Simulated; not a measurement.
# A LiH/LiF heterostructure: alignment and tunnelling, part 3 of 6

Wanted: offsets, T(E) and decay with thickness for LiH/LiF. The lead is LiH rock salt(111) and the layer set into it LiF rock salt(111), on a common net of side 2.835 Å (+0.0 % and -1.5 % against typed lattice constants near PBE's). Layer spacings come from each crystal relaxed along the normal on that net, and the joins take bond lengths estimated from both crystals. The first steps treat the bulk crystals alone.

PBE DFT, plane waves, PAW files (the session's first sound run).

So far. Step 5 (The bulk crystal and its band edges, strain -0.0149 …): The searched edges give 9.00 eV, as on the mesh.

### Step 6. T(E) of the stack, stack LiH 16 / LiF 2, barrier thickness 2.11 Å

This step: PBE DFT, plane waves, PAW files; ballistic transmission by layer matching, the first crystal as both leads.

System of this step: LiH (16) / LiF (2). The cell holds 18 atoms: 8 H, 9 Li and 1 F. Cell: a = 2.835 Å, b = 2.835 Å, c = 20.835 Å, α = 90.0°, β = 90.0°, γ = 120.0°. Regions: 0: LiH, 16 atoms (8 H and 8 Li); 1: LiF, 2 atoms (1 F and 1 Li). The structure's axis is c.

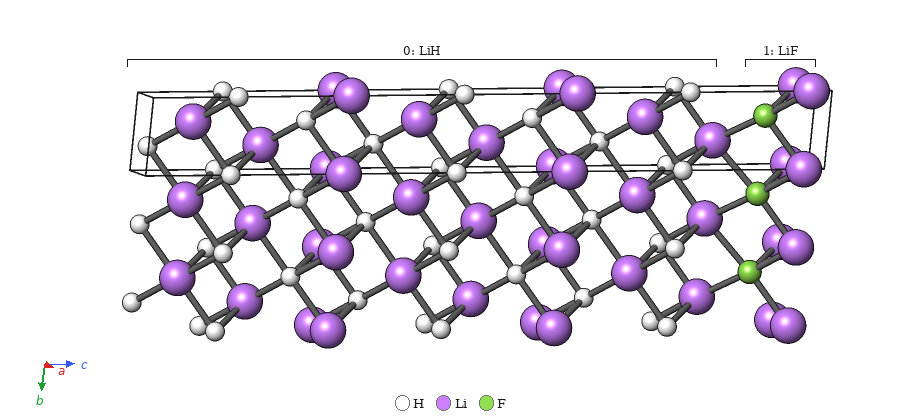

The cell of this step (hydrogen white, lithium purple, fluorine green). Bonds to atoms that aren't drawn are left out. 1×3×1 cells are drawn. Some periodic images of atoms are drawn too.

The layer is set into the first crystal, whose middle serves as both leads. T(E) is solved over a window about the lead's gap, at the wavevectors (0, 0) and (0, 0.5).

Contents of input.yaml:

```yaml
crystal:
  lattice:
    - [2.835, 0.0, 0.0]
    - [-1.4175, 2.4551820197, 0.0]
    - [0.0, 0.0, 20.8353693507]
  atoms:
    - { symbol: H, position: [0.3333333333, 0.6666666667, 0.0] }
    - { symbol: Li, position: [0.6666666667, 0.3333333333, 0.0555061039] }
    - { symbol: H, position: [0.0, 0.0, 0.1110122078] }
    - { symbol: Li, position: [0.3333333333, 0.6666666667, 0.1665183117] }
    - { symbol: H, position: [0.6666666667, 0.3333333333, 0.2220244156] }
    - { symbol: Li, position: [0.0, 0.0, 0.2775305196] }
    - { symbol: H, position: [0.3333333333, 0.6666666667, 0.3330366235] }
    - { symbol: Li, position: [0.6666666667, 0.3333333333, 0.3885427274] }
    - { symbol: H, position: [0.0, 0.0, 0.4440488313] }
    - { symbol: Li, position: [0.3333333333, 0.6666666667, 0.4995549352] }
    - { symbol: H, position: [0.6666666667, 0.3333333333, 0.5550610391] }
    - { symbol: Li, position: [0.0, 0.0, 0.610567143] }
    - { symbol: H, position: [0.3333333333, 0.6666666667, 0.6660732469] }
    - { symbol: Li, position: [0.6666666667, 0.3333333333, 0.7215793508] }
    - { symbol: H, position: [0.0, 0.0, 0.7770854548] }
    - { symbol: Li, position: [0.3333333333, 0.6666666667, 0.8325915587] }
    - { symbol: F, position: [0.6666666667, 0.3333333333, 0.8988413614] }
    - { symbol: Li, position: [0.0, 0.0, 0.9555025836] }
kpoints:
  mp_grid: { grid: [12, 12, 1] }
scf:
  occupations: { method: fixed }
  max_iter: 120
hamiltonian:
  xc: pbe
output:
  eigenvalues: true
  transmission:
    leads: [[7, 9]]
    kpoints: [[0.0, 0.0], [0.0, 0.5]]
    e_range: [-1.5, 5.0]
    de: 0.08
  write_potential: true
  write_density: true
  volumetric_format: npy
```

Launch:

```bash
dft run input.yaml --threads 4 --pin off --max-ram 10240MiB --backend cpu --events-out ev --progress --plain --runs-dir out
```

Numbers of over 12 decimals in the logs are rounded to 6 here.

Output:

```text
[...]
Crystal: 18 atoms, lattice volume = 145.023 Å³
Basis set: ecut = 420 eV, 2841 PW (Γ)
Bands: 39, of which v1, the nominal top of the filled ones, is band 21 counted from 1 (20 counted from 0)
Symmetry: 6 space group operations
[...]
k-points: 19 of 144 (time reversal used)
[...]
SCF iter   1: F=—  HF=-2787.040024 eV  |F-HF|=—  |Δ(HF+E_count)|=         —  Δρ=1.42e-3  dr2=2.04e-2  ethr=1.77e-3  ⟨swp⟩=4.3  Hψ=2700  notcnv=0  defer=283
[...]
SCF iter   8: F=-2787.033855 eV  HF=-2787.033855 eV  |F-HF|=3.73e-9  |Δ(HF+E_count)|=   1.73e-8  Δρ=2.45e-6  dr2=6.41e-9  ethr=2.38e-10  ⟨swp⟩=2.2  Hψ=1710  notcnv=0
SCF 1 converged in 8 iterations: F = -2787.033855 eV  dr2 = 6.41e-9
[...]
transmission: 11 of 52 steps passed
transmission: 19 of 52 steps passed
[...]
transmission: 52 of 52 steps passed
SCF converged after 8 iterations
Free energy (F): -2787.033855 eV
[...]
Internal energy: -2787.033855 eV  (E = F + TS)
E sigma→0 (E₀):  -2787.033855 eV
Fermi energy:    0.955671 eV
[...]
--- Band table (eV; the first three rows and the last of 19) ---
  k-point 0: bands = [... 17 lower, -1.9463, -1.5734, -1.5734, -1.4271, 6.0254, 6.9245, 7.2361, 9.2048, ... 14 higher]
  k-point 1: bands = [... 17 lower, -1.8555, -1.7324, -1.6084, -1.3028, 6.0804, 6.9965, 7.3081, 9.3142, ... 14 higher]
  k-point 2: bands = [... 17 lower, -1.7027, -1.6982, -1.4451, -0.9444, 6.1963, 7.1127, 7.5216, 9.5474, ... 14 higher]
  k-point 18: bands = [... 17 lower, 0.0325, 0.1011, 0.1533, 0.2795, 6.0078, 6.0739, 6.1400, 6.2260, ... 14 higher]
--- Transmission ---
  basis      : 61 plane waves across, 26 finite elements along
  points     : 2, as listed
  energies   : 82 from -1.500000 to 4.980000 eV about the Fermi level, 0.080000 eV apart; the leads are filled to 1.660736 eV, and channels, transmission and decay are at 1.700000 eV
  crystal 0  : Li1H1, at the sites [7, 9], period 2.3130 Å, over 18.50 Å; its Hamiltonian steps by up to 68.6 meV: too much for a lead, lay more layers or, if its atoms are ordered, name the step of that order
    offset         : up to 0.0000 Å between an atom of the period and one for which it stands
    channels       : 0.000000e0 a spin
    conductance    : none, the energies end too early or step too widely for 300 K: set another output.transmission.e_range or a lower de, or, where they end at an eighth of basis.ecutwfc, a higher one
    slowest decay  : 0.2543 /Å at (0.0000, 0.5000)
  junction   : crystal 0 to crystal 0, 10.16 to 28.68 Å
    transmission   : 0.000000e0 a spin
[...]
```

The job ended after 1.7 s (4 threads of AMD EPYC 9R45, shared host; peak memory 0.5 GiB; 6.3 s of CPU time).

A gap read on the k-mesh alone can miss the band edges.

Numbers from this step:

```
free energy                                     : -2787.0339 eV
Fermi energy                                    : 0.9557 eV
gap on the k-mesh                               : 3.321 eV
potential step in the lower lead                : 68.6 meV
slowest decay in the lead, at its filling level : 0.2543 Å⁻¹
```

One spin. Table of transmission, mean over the listed wavevectors by energy, zero at the highest filled level on the SCF mesh:

| energy (eV) | transmission, mean over the listed wavevectors |
| --- | --- |
| -1.500 | 0.108 |
| -1.020 | 0.113 |
| -0.940 | 0.114 |
| -0.460 | 0.0790 |
| 0.020 | 0.0291 |
| 0.500 | 0 |
| 0.980 | 0 |
| 1.460 | 0 |
| 2.020 | 0 |
| 2.500 | 0 |
| 2.980 | 0 |
| 3.460 | 0.0451 |
| 4.020 | 0.0856 |
| 4.500 | 0.104 |

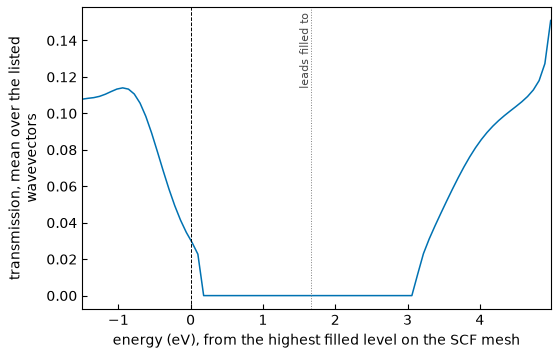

Transmission, mean over the listed wavevectors, plotted against energy.

Lower lead, k parallel (0, 0); values up to 1.5 1/Å, a degenerate pair printed once or twice; energies at which all values exceed this have no row. Table of Im kz of the slowest decaying states by energy, zero at the highest filled level on the SCF mesh:

| energy (eV) | Im kz of the slowest decaying states (Å⁻¹) |
| --- | --- |
| -1.500 | 0.334 |
| -1.020 | 0.378 |
| -0.460 | 0.409 |
| 0.020 | 0.424 |
| 0.500 | 0.429 |
| 0.980 | 0.427 |
| 1.460 | 0.419 |
| 2.020 | 0.402 |
| 2.500 | 0.380 |
| 2.980 | 0.352 |
| 3.460 | 0.316 |
| 4.020 | 0.260 |
| 4.500 | 0.192 |

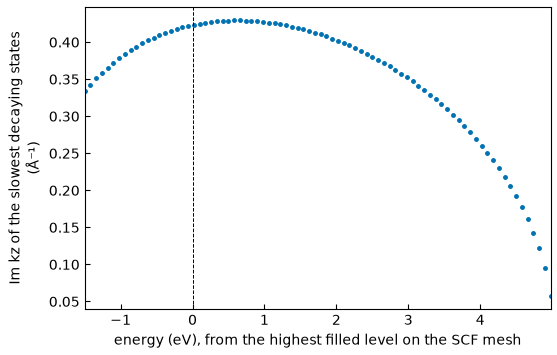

Im kz of the slowest decaying states, plotted against energy.

Lower lead, k parallel (0, 0.5); values up to 1.5 1/Å, a degenerate pair printed once or twice; energies at which all values exceed this have no row. Im kz of the slowest decaying states against energy, zero at the highest filled level on the SCF mesh:

| energy (eV) | decay 1 (Å⁻¹) | decay 2 (Å⁻¹) | decay 3 (Å⁻¹) |
| --- | --- | --- | --- |
| -1.500 | 1.40 | - | - |
| -1.020 | 1.37 | - | - |
| -0.460 | 1.34 | - | - |
| 0.020 | 1.31 | - | - |
| 0.500 | 0.188 | 1.28 | - |
| 0.980 | 0.243 | 1.24 | - |
| 1.460 | 0.258 | 1.21 | - |
| 2.020 | 0.240 | 1.17 | - |
| 2.500 | 0.195 | 1.12 | - |
| 2.980 | 0.0918 | 1.08 | 1.46 |
| 3.460 | 0.872 | 1.18 | 1.41 |
| 4.020 | 0.670 | 1.24 | 1.36 |
| 4.500 | 0.479 | 1.26 | 1.31 |

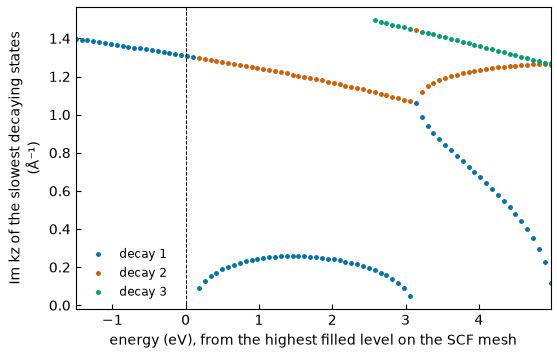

Im kz of the slowest decaying states against energy.

Lower lead, k parallel (0, 0.5). Table of Re kz of states that move upwards, channel 1 by energy, zero at the highest filled level on the SCF mesh:

| energy (eV) | Re kz of states that move upwards, channel 1 (Å⁻¹) |
| --- | --- |
| -1.500 | 0.275 |
| -1.020 | 0.441 |
| -0.460 | 0.619 |
| 0.020 | 0.809 |
| 0.500 | - |
| 0.980 | - |
| 1.460 | - |
| 2.020 | - |
| 2.500 | - |
| 2.980 | - |
| 3.460 | 1.08 |
| 4.020 | 1.20 |
| 4.500 | 1.29 |

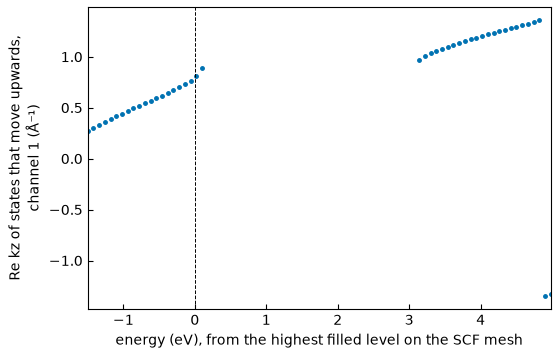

Re kz of states that move upwards, channel 1, plotted against energy.

At the listed wavevectors the lead's channels close after +0.10 eV and open again at +3.14 eV (grid energies). Its valence band reaches above the zero since the cell's top filled level lies under the lead's edge, as confinement in a finite cell can make it. At +3.34 eV, 0.2 eV over the upper of these grid energies, the mean transmission is 0.035, and at -0.10 eV it is 0.038. In the worse lead the potential repeats within 69 meV, which the program flags as too much for a lead, so a field runs through the lead, as a polar stacking gives, or the lead is short.

### Step 7. Transmission through the layer, stack LiH 16 / LiF 6, barrier thickness 6.83 Å

System of this step: LiH (16) / LiF (6). The cell holds 22 atoms: 8 H, 11 Li and 3 F. Its edges and angles: a = 2.835 Å, b = 2.835 Å, c = 25.610 Å, α = 93.2°, β = 86.8°, γ = 120.0°. Regions: 0: LiH, 16 atoms (8 H and 8 Li); 1: LiF, 6 atoms (3 F and 3 Li). The structure's axis is c.

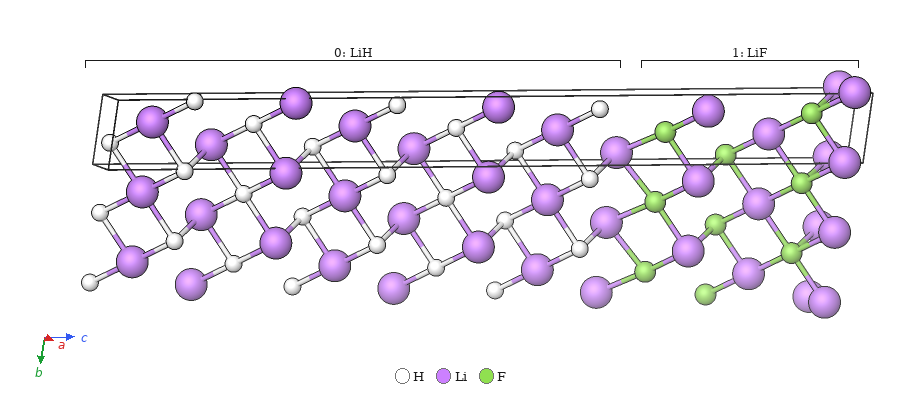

The cell of this step (hydrogen white, lithium purple, fluorine green). Bonds to atoms that aren't drawn are left out. 1×3×1 cells are drawn. Some periodic images of atoms are drawn too.

A thicker layer on the same net, with the same lead.

Contents of input.yaml:

```yaml
crystal:
  lattice:
    - [2.835, 0.0, 0.0]
    - [-1.4175, 2.4551820197, 0.0]
    - [1.4175, -0.8183940066, 25.5575993214]
  atoms:
    - { symbol: H, position: [0.3333333333, 0.6666666667, 0.0] }
    - { symbol: Li, position: [0.6515832185, 0.3484167815, 0.0452503446] }
    - { symbol: H, position: [-0.0301668964, 0.0301668964, 0.0905006892] }
    - { symbol: Li, position: [0.2880829887, 0.7119170113, 0.1357510338] }
    - { symbol: H, position: [0.6063328739, 0.3936671261, 0.1810013784] }
    - { symbol: Li, position: [-0.075417241, 0.075417241, 0.226251723] }
    - { symbol: H, position: [0.2428326442, 0.7571673558, 0.2715020675] }
    - { symbol: Li, position: [0.5610825293, 0.4389174707, 0.3167524121] }
    - { symbol: H, position: [-0.1206675856, 0.1206675856, 0.3620027567] }
    - { symbol: Li, position: [0.1975822996, 0.8024177004, 0.4072531013] }
    - { symbol: H, position: [0.5158321847, 0.4841678153, 0.4525034459] }
    - { symbol: Li, position: [-0.1659179302, 0.1659179302, 0.4977537905] }
    - { symbol: H, position: [0.152331955, 0.847668045, 0.5430041351] }
    - { symbol: Li, position: [0.4705818401, 0.5294181599, 0.5882544797] }
    - { symbol: H, position: [-0.2111682748, 0.2111682748, 0.6335048243] }
    - { symbol: Li, position: [0.1070816104, 0.8929183896, 0.6787551689] }
    - { symbol: F, position: [0.4224119603, 0.5775880397, 0.7327641191] }
    - { symbol: Li, position: [-0.259652051, 0.259652051, 0.7789561529] }
    - { symbol: F, position: [0.0582839377, 0.9417160623, 0.8251481868] }
    - { symbol: Li, position: [0.3762199265, 0.6237800735, 0.8713402206] }
    - { symbol: F, position: [-0.3058440848, 0.3058440848, 0.9175322544] }
    - { symbol: Li, position: [0.0120919039, 0.9879080961, 0.9637242883] }
kpoints:
  mp_grid: { grid: [12, 12, 1] }
scf:
  occupations: { method: fixed }
  max_iter: 120
hamiltonian:
  xc: pbe
output:
  eigenvalues: true
  transmission:
    leads: [[7, 9]]
    kpoints: [[0.0, 0.0], [0.0, 0.5]]
    e_range: [-1.5, 5.0]
    de: 0.08
  write_potential: true
  write_density: true
  volumetric_format: npy
  elf: true
```

Output:

```text
Warning: crystal.symmetry: narrowed to the stabiliser of the k-point mesh — unitary ops 6 → 2; excluded 4 operations that carry a point of the 12×12×1 mesh (shift [0, 0, 0]) off the mesh (the run samples exactly the mesh kpoints.mp_grid names, as under crystal.symmetry.detect: false, and its converged state has the mesh's symmetry, not the crystal's; ε∞, the Born charges and the force constants of a linear response (`dielectric:` by the response, `phonons.method: dfpt`) are averaged over those of the crystal's operations that the state keeps within a tolerance, where `mesh_tensors`, `unaveraged_element` or `gamma_mean_max_change_ev_ang2` stands beside them; [rest of the remark cut]
[...]
Crystal: 22 atoms, lattice volume = 177.892 Å³
Basis set: ecut = 420 eV, 3499 PW (Γ)
Bands: 53, of which v1, the nominal top of the filled ones, is band 31 counted from 1 (30 counted from 0)
Symmetry: 2 space group operations
k-points: 43 of 144 (time reversal used)
[...]
SCF iter   1: F=—  HF=-4819.372137 eV  |F-HF|=—  |Δ(HF+E_count)|=         —  Δρ=1.20e-3  dr2=1.15e-2  ethr=1.77e-3  ⟨swp⟩=4.2  Hψ=8038  notcnv=0  defer=812
[...]
SCF iter   6: F=-4819.368901 eV  HF=-4819.368901 eV  |F-HF|=5.71e-9  |Δ(HF+E_count)|=   2.32e-7  Δρ=6.88e-6  dr2=7.05e-8  ethr=1.61e-10  ⟨swp⟩=13.9  Hψ=15359  notcnv=0
SCF 1 converged in 6 iterations: F = -4819.368901 eV  dr2 = 7.05e-8
[...]
transmission: 11 of 64 steps passed
transmission: 19 of 64 steps passed
[...]
transmission: 64 of 64 steps passed
SCF converged after 6 iterations
Free energy (F): -4819.368901 eV
[...]
Internal energy: -4819.368901 eV  (E = F + TS)
E sigma→0 (E₀):  -4819.368901 eV
Fermi energy:    1.424127 eV
[...]
--- Band table (eV; the first three rows and the last of 43) ---
  k-point 0: bands = [... 27 lower, -1.1607, -0.9905, -0.9905, -0.9729, 6.5997, 7.2007, 7.7349, 8.6702, ... 18 higher]
  k-point 1: bands = [... 27 lower, -1.1930, -1.1451, -1.0138, -0.8659, 6.6458, 7.2631, 7.8586, 8.8135, ... 18 higher]
  k-point 2: bands = [... 27 lower, -1.2235, -1.0799, -0.8823, -0.5287, 6.7440, 7.3884, 8.1495, 9.1024, ... 18 higher]
  k-point 42: bands = [... 27 lower, 0.1207, 0.5665, 1.0323, 1.4219, 4.7264, 5.2863, 6.0144, 6.4574, ... 18 higher]
--- Transmission ---
  basis      : 61 plane waves across, 32 finite elements along
  points     : 2, as listed
[...]
channels       : 0.000000e0 a spin
[...]
slowest decay  : 0.2560 /Å at (0.0000, 0.5000)
  junction   : crystal 0 to crystal 0, 10.16 to 33.41 Å
    transmission   : 0.000000e0 a spin
[...]
```

Wall time 4.2 s (4 threads); peak memory 0.72 GiB; 16 s of CPU time.

This step gave:

| Property | Result |
| --- | --- |
| free energy | -4819.3689 eV |
| Fermi energy | 1.424 eV |
| gap on the k-mesh | 3.300 eV |
| potential step in the lower lead | 50 meV |

One spin. Table of transmission, mean over the listed wavevectors by energy, zero at the highest filled level on the SCF mesh:

| energy (eV) | transmission, mean over the listed wavevectors |
| --- | --- |
| -1.500 | 8.9e-4 |
| -1.020 | 5.8e-4 |
| -0.460 | 2.7e-4 |
| 0.020 | 7.4e-5 |
| 0.500 | 0 |
| 0.980 | 0 |
| 1.460 | 0 |
| 2.020 | 0 |
| 2.500 | 0 |
| 2.980 | 0 |
| 3.460 | 7.9e-5 |
| 4.020 | 1.7e-4 |
| 4.500 | 2.3e-4 |

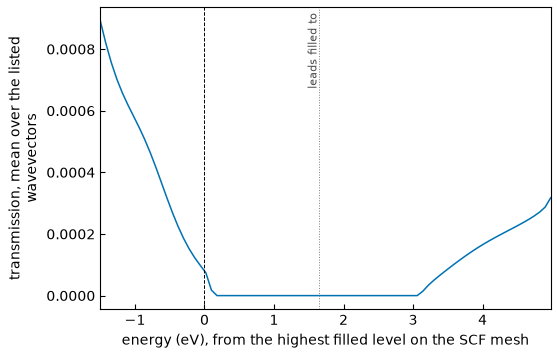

Transmission, mean over the listed wavevectors, plotted against energy.

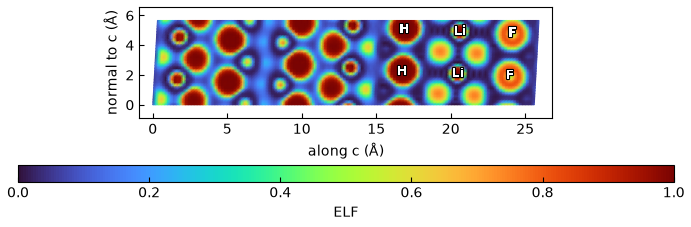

ELF in the ca plane at fractional y = 0.260, with atoms of H and Li and F within 0.2 Å of it. It is the smooth field of the valence electrons, not physical close to the nuclei.

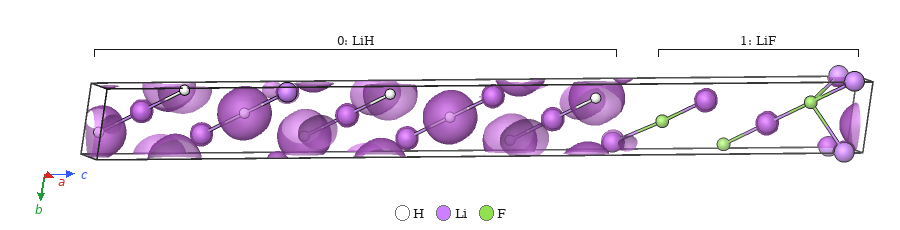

Surface of ELF = 0.85. Bonds to atoms that aren't drawn are left out.

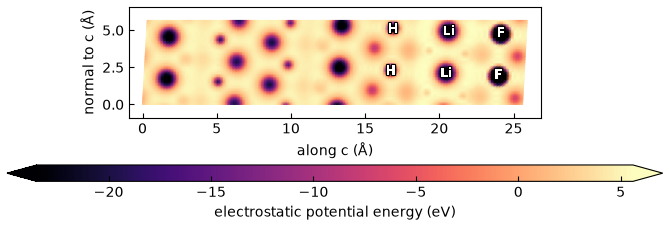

Electrostatic potential energy in the ca plane at fractional y = 0.260, with atoms of H and Li and F within 0.2 Å of it. With pseudopotentials it is smooth inside the atoms' cores, unlike the true potential.

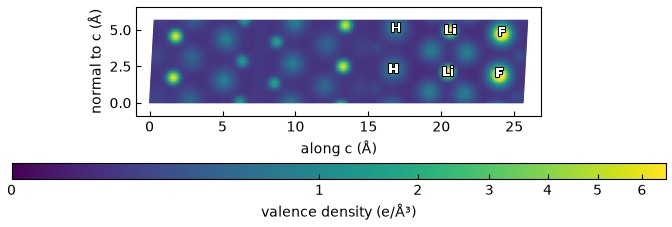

Valence density in the ca plane at fractional y = 0.260, with atoms of H and Li and F within 0.2 Å of it. It is the smooth field of the valence electrons, not physical close to the nuclei. The colour scale is stretched toward low values.

At the listed wavevectors the lead's channels close after +0.10 eV and open again at +3.14 eV (grid energies). At +3.34 eV, 0.2 eV over the upper of these grid energies, the mean transmission is 5.7e-5, and at -0.10 eV it is 1.1e-4. In the worse lead the potential repeats within 50 meV, which the program flags as too much for a lead, so a field runs through the lead, as a polar stacking gives, or the lead is short.

(Continued in part 4 of 6.)

[Logs are printed without paths, hosts, clocks, repeated set-up lines and the standing remarks that a program may print on its own settings, such as how far it seeks lower states.]

[Hosts, paths, dates, database ids (printed as entryN), source tags and the programs' standing remarks are cut or masked in the printed files.]
